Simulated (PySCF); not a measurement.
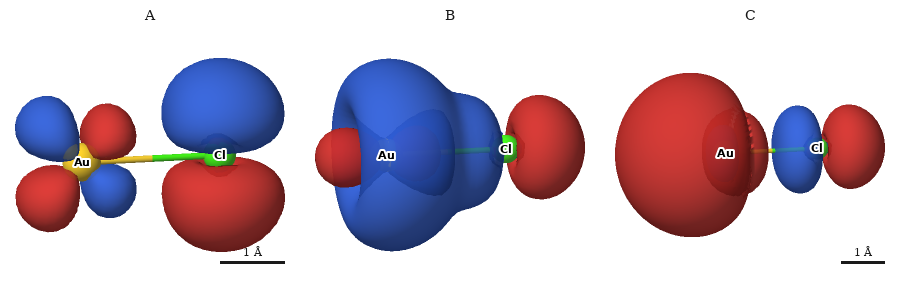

*AuCl. Three frontier orbitals, each drawn at the value that holds 80 % of its norm (red and blue are the two phases), in no order; of a degenerate pair one member is drawn.*

Core potentials replace the inner electrons of Au.

Level of theory: PBE0/cc-pVDZ(-PP), non-relativistic Hamiltonian with scalar-relativistic core potentials where named, at a bond length of 2.239 Å (PySCF).

Name the orbitals and rank them from lowest to highest energy.

Orbital B: σ, occupied, −8.40 eV; mainly on Au (75 %).
Orbital A: π, occupied, −7.97 eV; mainly on Cl (75 %).
Orbital C: σ, empty, −3.84 eV; mainly on Au (80 %).
